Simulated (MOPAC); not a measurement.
Run report: C2BrFO (charge +1), geometry relaxation

C2BrFO, charge +1, multiplicity 2, computed with PM3, unrestricted (MOPAC 23.2.5).

The geometry was optimised with PM3.

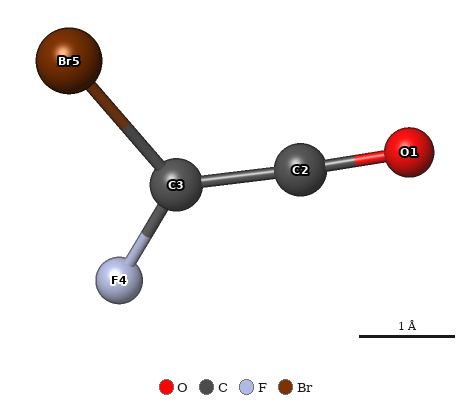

Figure 1. The structure as given in the input (ball-and-stick view, seen at a tilt; atoms are numbered from 1 in the order of the input).

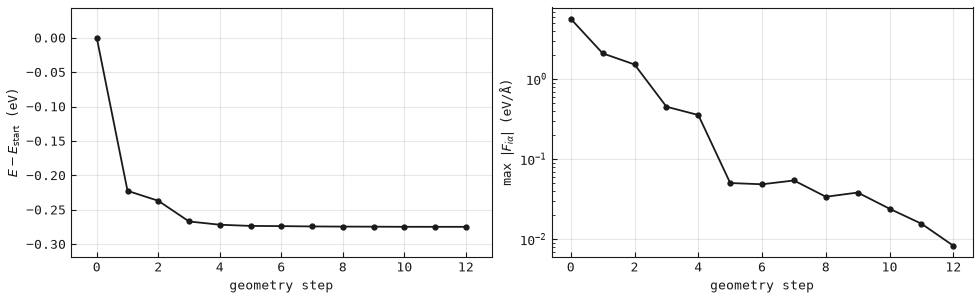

Figure 2. Progress of the relaxation, step by step (steps are counted from 0).

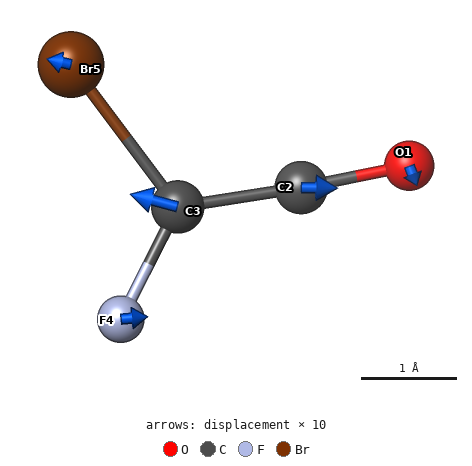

Figure 3. The starting structure with the displacements as blue arrows, magnified 10 times (ball-and-stick view, seen on its broad side). The two geometries are laid on each other by the best rigid fit. C3 moves most after the best rigid fit: 0.053 Å. By element the largest moves are C 0.053 Å, F 0.030 Å, Br 0.027 Å, O 0.023 Å. Among the contacts that change: C2–C3 1.324 → 1.411 Å, O1–C2 1.169 → 1.134 Å, C3–F4 1.330 → 1.306 Å, C3–Br5 1.874 → 1.853 Å. Among the angles that change: C2–C3–F4 126.1° → 121.6°, F4–C3–Br5 115.9° → 119.7°. The energy falls by 0.275 eV in 12 geometry steps. Largest force component: 5.7 eV/Å at the start, 0.0083 eV/Å at the end. (Atoms are counted from 1 in the order of the input.)

These pictures come from the run below.

**Input file (mol.mop)**
```
PM3 CHARGE=1 DOUBLET EF GNORM=0.5 UHF CYCLES=200 AUX(PRECISION=6) T=10M THREADS=1
C2BrFO

O     -0.937394 1    -1.101347 1     1.445226 1
C     -0.338161 1    -0.541193 1     0.612527 1
C      0.298728 1     0.134356 1    -0.331379 1
F      1.436530 1    -0.224856 1    -0.918877 1
Br    -0.445797 1     1.754450 1    -0.908476 1
```

Launched with:
```bash
mopac mol.mop
```

**Log**
```
MOPAC v23.2.5
PM3 CALCULATION RESULTS

 *  PM3        - The PM3 Hamiltonian to be used
 *  DOUBLET    - SPIN STATE DEFINED AS A DOUBLET
 *  UHF        - UNRESTRICTED HARTREE-FOCK CALCULATION
 *
 *
 *
 *                 CHARGE ON SYSTEM = +1
 *
 *
 *
 *  EF         - USE EF ROUTINE FOR MINIMUM SEARCH
 *  THREADS=1  - MULTI-THREADING NOT USED
 *  CYCLES=    - DO A MAXIMUM OF 200 STEPS
 *  GNORM      - EXIT WHEN GRADIENT NORM DROPS BELOW 0.500
 *  AUX        - OUTPUT AUXILIARY INFORMATION
PM3 CHARGE=1 DOUBLET EF GNORM=0.5 UHF CYCLES=200 AUX(PRECISION=6) T=10M THREADS=1
 C2BrFO

   ATOM   CHEMICAL          X               Y               Z
  NUMBER   SYMBOL      (ANGSTROMS)     (ANGSTROMS)     (ANGSTROMS)

     1       O         -0.93739400  *  -1.10134700  *   1.44522600  *
     2       C         -0.33816100  *  -0.54119300  *   0.61252700  *
     3       C          0.29872800  *   0.13435600  *  -0.33137900  *
     4       F          1.43653000  *  -0.22485600  *  -0.91887700  *
     5      Br         -0.44579700  *   1.75445000  *  -0.90847600  *

          CARTESIAN COORDINATES

    NO.       ATOM           X           Y           Z

     1         O         -0.9374     -1.1013      1.4452
     2         C         -0.3382     -0.5412      0.6125
     3         C          0.2987      0.1344     -0.3314
     4         F          1.4365     -0.2249     -0.9189
     5        Br         -0.4458      1.7545     -0.9085

           Empirical Formula: C2 O F Br  =     5 atoms

      MOLECULAR POINT GROUP   :   Cs

 DOUBLET STATE CALCULATION

          UHF CALCULATION, NO. OF ALPHA ELECTRONS =   14
                           NO. OF BETA  ELECTRONS =   13

          Geometry optimization using EF

          DIAGONAL MATRIX USED AS START HESSIAN

 CYCLE:     1 TIME:   0.012 TIME LEFT: 10.00M  GRAD.:   240.786 HEAT:  177.1879
 CYCLE:     2 TIME:   0.008 TIME LEFT: 10.00M  GRAD.:    87.956 HEAT:  172.0559
 CYCLE:     3 TIME:   0.004 TIME LEFT: 10.00M  GRAD.:    79.700 HEAT:  171.7225
 CYCLE:     4 TIME:   0.004 TIME LEFT: 10.00M  GRAD.:    24.436 HEAT:  171.0285
 CYCLE:     5 TIME:   0.004 TIME LEFT: 10.00M  GRAD.:    16.739 HEAT:  170.9196
 CYCLE:     6 TIME:   0.004 TIME LEFT: 10.00M  GRAD.:     2.428 HEAT:  170.8798
 CYCLE:     7 TIME:   0.004 TIME LEFT: 10.00M  GRAD.:     2.017 HEAT:  170.8726
 CYCLE:     8 TIME:   0.004 TIME LEFT: 10.00M  GRAD.:     2.558 HEAT:  170.8621
 CYCLE:     9 TIME:   0.000 TIME LEFT: 10.00M  GRAD.:     1.660 HEAT:  170.8568
 CYCLE:    10 TIME:   0.008 TIME LEFT: 10.00M  GRAD.:     1.598 HEAT:  170.8539
 CYCLE:    11 TIME:   0.004 TIME LEFT: 10.00M  GRAD.:     0.991 HEAT:  170.8498
 CYCLE:    12 TIME:   0.000 TIME LEFT: 10.00M  GRAD.:     0.601 HEAT:  170.8494
 CYCLE:    13 TIME:   0.004 TIME LEFT: 10.00M  GRAD.:     0.397 HEAT:  170.8490

     GRADIENT =  0.39651 IS LESS THAN CUTOFF =  0.50000

 -------------------------------------------------------------------------------
 PM3 CHARGE=1 DOUBLET EF GNORM=0.5 UHF CYCLES=200 AUX(PRECISION=6) T=10M THREADS=1
 C2BrFO

     GEOMETRY OPTIMISED USING EIGENVECTOR FOLLOWING (EF).
     SCF FIELD WAS ACHIEVED

                              PM3 CALCULATION

          FINAL HEAT OF FORMATION =        170.84898 KCAL/MOL =     714.83211 KJ/MOL

          COSMO AREA              =        110.72 SQUARE ANGSTROMS
          COSMO VOLUME            =         95.02 CUBIC ANGSTROMS

          GRADIENT NORM           =          0.39651          =       0.17733 PER ATOM
          IONIZATION POTENTIAL    =         16.026063 EV
          ALPHA SOMO LUMO (EV)    =        -16.026 -7.565
          BETA  SOMO LUMO (EV)    =        -16.878 -8.374
          NO. OF ALPHA ELECTRONS  =         14
          NO. OF BETA  ELECTRONS  =         13
          MOLECULAR WEIGHT        =        138.9238         POINT GROUP:  Cs

          MOLECULAR DIMENSIONS (Angstroms)

            Atom       Atom       Distance
           Br     5    O     1     3.77465
            F     4   Br     5     2.40508
            C     3    C     2     0.00310

          SCF CALCULATIONS        =         18

          WALL-CLOCK TIME         =      0.070 SECONDS
          COMPUTATION TIME        =      0.053 SECONDS

   ATOM   CHEMICAL          X               Y               Z
  NUMBER   SYMBOL      (ANGSTROMS)     (ANGSTROMS)     (ANGSTROMS)

     1       O         -0.92113284  *  -1.12635738  *   1.45042229  *
     2       C         -0.35157461  *  -0.57104519  *   0.64203762  *
     3       C          0.30780089  *   0.17308915  *  -0.35965753  *
     4       F          1.42223919  *  -0.24273224  *  -0.89767481  *
     5      Br         -0.44442214  *   1.77091493  *  -0.92161733  *

                             CARTESIAN COORDINATES

   1    O       -0.921132836    -1.126357383     1.450422285
   2    C       -0.351574613    -0.571045185     0.642037624
   3    C        0.307800886     0.173089147    -0.359657533
   4    F        1.422239189    -0.242732235    -0.897674808
   5   Br       -0.444422139     1.770914930    -0.921617333

           Empirical Formula: C2 O F Br  =     5 atoms

      MOLECULAR POINT GROUP   :   Cs

          ALPHA EIGENVALUES
 -47.46783 -38.19901 -30.75796 -30.51097 -26.30710 -25.27966 -24.82456 -24.50060
 -23.57074 -23.15370 -20.53675 -17.92389 -16.88391 -16.02606  -7.56493  -7.02618
  -6.76324  -5.67507  -2.83323  -1.02704

           BETA EIGENVALUES
 -47.43644 -37.29513 -30.65019 -30.37079 -26.12144 -25.06233 -24.42250 -24.01327
 -23.05945 -22.86899 -20.30143 -16.99932 -16.87834  -8.37443  -7.34331  -6.68996
  -5.42686  -5.29025  -2.36591  -0.89249

              NET ATOMIC CHARGES AND DIPOLE CONTRIBUTIONS

  ATOM NO.   TYPE          CHARGE      No. of ELECS.   s-Pop       p-Pop
    1          O           0.163422        5.8366     1.81825     4.01833
    2          C           0.453196        3.5468     1.24545     2.30135
    3          C          -0.032281        4.0323     1.24662     2.78566
    4          F           0.037012        6.9630     1.73545     5.22754
    5         Br           0.378650        6.6213     1.97463     4.64672
 DIPOLE           X         Y         Z       TOTAL
 POINT-CHG.    -1.270    -2.921     2.972     4.357
 HYBRID        -0.057    -0.471     0.365     0.599
 SUM           -1.327    -3.392     3.337     4.940

          ATOMIC ORBITAL ELECTRON POPULATIONS

     Atom    s        px        py        pz
    1  O   1.81825   1.34725   1.34077   1.33030
    2  C   1.24545   0.75107   0.73367   0.81661
    3  C   1.24662   0.91290   0.96309   0.90968
    4  F   1.73545   1.50536   1.89472   1.82746
    5 Br   1.97463   1.74603   1.06115   1.83954

                    (SZ)    =    0.500000
                    (S**2)  =    0.762914

          ATOMIC ORBITAL SPIN POPULATIONS

    Atom   Total    s     px     py     pz
         Atomic
    1  O  0.1772  0.001  0.051  0.046  0.080
    2  C -0.0362 -0.016 -0.008 -0.009 -0.003
    3  C  0.7795  0.048  0.199  0.190  0.343
    4  F  0.0501 -0.003  0.003  0.018  0.032
    5 Br  0.0294  0.001  0.010 -0.025  0.043

 *                    *
 * JOB ENDED NORMALLY *
 *                    *

 TOTAL JOB TIME:             0.07 SECONDS

 == MOPAC DONE ==
```

**Trajectory as extended XYZ (Å, eV, eV/Å), 13 frames, from step=0 to step=12**
```
5
Properties=species:S:1:pos:R:3:forces:R:3 step=0 energy=7.68360
O    -0.9374   -1.1013    1.4452    1.7337   1.6834  -2.4454
C    -0.3382   -0.5412    0.6125   -3.7402  -4.1805   5.6723
C     0.2987    0.1344   -0.3314    3.1077   2.4559  -3.9963
F     1.4365   -0.2249   -0.9189   -1.1541   0.1781   0.7189
Br   -0.4458    1.7545   -0.9085    0.0530  -0.1369   0.0505
5
Properties=species:S:1:pos:R:3:forces:R:3 step=1 energy=7.46105
O    -0.9300   -1.0934    1.4330   -1.5442  -1.3738   2.1032
C    -0.3543   -0.5610    0.6412    1.2048   0.6211  -1.3291
C     0.3120    0.1459   -0.3515    0.4657   0.9556  -1.0024
F     1.4314   -0.2242   -0.9153   -0.0715  -0.2385   0.2159
Br   -0.4456    1.7537   -0.9081   -0.0548   0.0356   0.0124
5
Properties=species:S:1:pos:R:3:forces:R:3 step=2 energy=7.44659
O    -0.9425   -1.1084    1.4574    1.0912   1.0132  -1.5273
C    -0.3501   -0.5640    0.6352   -0.7596  -0.8601   1.1655
C     0.3233    0.1654   -0.3815   -1.3036   0.0217   0.9776
F     1.4293   -0.2258   -0.9087    1.1593  -0.5462  -0.4803
Br   -0.4449    1.7549   -0.9082   -0.1873   0.3714  -0.1355
5
Properties=species:S:1:pos:R:3:forces:R:3 step=3 energy=7.41650
O    -0.9400   -1.1059    1.4523    0.3529   0.2710  -0.4536
C    -0.3503   -0.5687    0.6398   -0.1229  -0.1555   0.1902
C     0.3128    0.1689   -0.3727    0.3177  -0.4233   0.1148
F     1.4394   -0.2332   -0.9125   -0.4491   0.0712   0.2569
Br   -0.4468    1.7578   -0.9093   -0.0986   0.2367  -0.1082
5
Properties=species:S:1:pos:R:3:forces:R:3 step=4 energy=7.41177
O    -0.9344   -1.1030    1.4472   -0.2294  -0.2382   0.3430
C    -0.3499   -0.5702    0.6392    0.3027   0.1758  -0.3574
C     0.3151    0.1596   -0.3690   -0.1185   0.1351   0.0165
F     1.4346   -0.2341   -0.9077    0.0534  -0.1079   0.0245
Br   -0.4480    1.7611   -0.9105   -0.0083   0.0353  -0.0267
5
Properties=species:S:1:pos:R:3:forces:R:3 step=5 energy=7.41005
O    -0.9344   -1.1053    1.4488    0.0422  -0.0190  -0.0290
C    -0.3474   -0.5722    0.6375   -0.0114  -0.0063   0.0346
C     0.3151    0.1630   -0.3679   -0.0191   0.0506  -0.0210
F     1.4343   -0.2378   -0.9059   -0.0324  -0.0243   0.0320
Br   -0.4488    1.7635   -0.9119    0.0207  -0.0010  -0.0165
5
Properties=species:S:1:pos:R:3:forces:R:3 step=6 energy=7.40974
O    -0.9330   -1.1069    1.4482    0.0488  -0.0164  -0.0295
C    -0.3468   -0.5716    0.6378   -0.0306   0.0036   0.0257
C     0.3143    0.1650   -0.3682   -0.0071   0.0091   0.0152
F     1.4331   -0.2396   -0.9042   -0.0263  -0.0105   0.0150
Br   -0.4488    1.7640   -0.9125    0.0152   0.0143  -0.0263
5
Properties=species:S:1:pos:R:3:forces:R:3 step=7 energy=7.40928
O    -0.9288   -1.1136    1.4470    0.0462  -0.0027  -0.0209
C    -0.3463   -0.5700    0.6395   -0.0544   0.0065   0.0210
C     0.3128    0.1697   -0.3661    0.0062  -0.0450   0.0335
F     1.4294   -0.2442   -0.9004   -0.0235   0.0341  -0.0094
Br   -0.4485    1.7668   -0.9153    0.0256   0.0071  -0.0242
5
Properties=species:S:1:pos:R:3:forces:R:3 step=8 energy=7.40905
O    -0.9270   -1.1169    1.4470    0.0282  -0.0091  -0.0004
C    -0.3472   -0.5692    0.6407   -0.0341   0.0064   0.0025
C     0.3121    0.1707   -0.3644   -0.0081  -0.0259   0.0263
F     1.4276   -0.2445   -0.8998   -0.0091   0.0249  -0.0114
Br   -0.4478    1.7677   -0.9167    0.0230   0.0037  -0.0170
5
Properties=species:S:1:pos:R:3:forces:R:3 step=9 energy=7.40893
O    -0.9191   -1.1315    1.4485   -0.0154   0.0234   0.0206
C    -0.3522   -0.5670    0.6449    0.0270  -0.0385  -0.0174
C     0.3084    0.1758   -0.3569   -0.0249   0.0060  -0.0136
F     1.4198   -0.2450   -0.8970    0.0115   0.0041   0.0035
Br   -0.4441    1.7717   -0.9232    0.0019   0.0049   0.0069
5
Properties=species:S:1:pos:R:3:forces:R:3 step=10 energy=7.40875
O    -0.9228   -1.1241    1.4486   -0.0063  -0.0119   0.0241
C    -0.3504   -0.5692    0.6424    0.0119   0.0030  -0.0203
C     0.3098    0.1728   -0.3604   -0.0182   0.0040   0.0043
F     1.4236   -0.2437   -0.8986    0.0036   0.0029  -0.0018
Br   -0.4455    1.7698   -0.9202    0.0090   0.0019  -0.0064
5
Properties=species:S:1:pos:R:3:forces:R:3 step=11 energy=7.40873
O    -0.9220   -1.1254    1.4491   -0.0027  -0.0040   0.0157
C    -0.3509   -0.5696    0.6424    0.0078  -0.0004  -0.0114
C     0.3091    0.1733   -0.3597   -0.0127   0.0002  -0.0038
F     1.4228   -0.2435   -0.8983    0.0025   0.0028   0.0006
Br   -0.4451    1.7703   -0.9209    0.0051   0.0015  -0.0012
5
Properties=species:S:1:pos:R:3:forces:R:3 step=12 energy=7.40871
O    -0.9211   -1.1264    1.4504    0.0083   0.0060  -0.0047
C    -0.3516   -0.5710    0.6420   -0.0039  -0.0007   0.0066
C     0.3078    0.1731   -0.3597   -0.0039  -0.0039  -0.0076
F     1.4222   -0.2427   -0.8977    0.0006  -0.0002   0.0027
Br   -0.4444    1.7709   -0.9216   -0.0011  -0.0012   0.0031
```

**Key numbers**

| quantity | value |
| --- | --- |
| outcome | converged |
| heat of formation | 170.85 kcal/mol |
| basis functions | 20 |
| largest force | 0.011 eV/Å |
| ⟨S²⟩ | 0.763 |
| hardware | 1 thread of Arm Neoverse N1, 16 GiB of memory available, shared host |
| peak memory | 0.12 GiB |

**Remarks**

MOPAC's energies along a path are heats of formation.
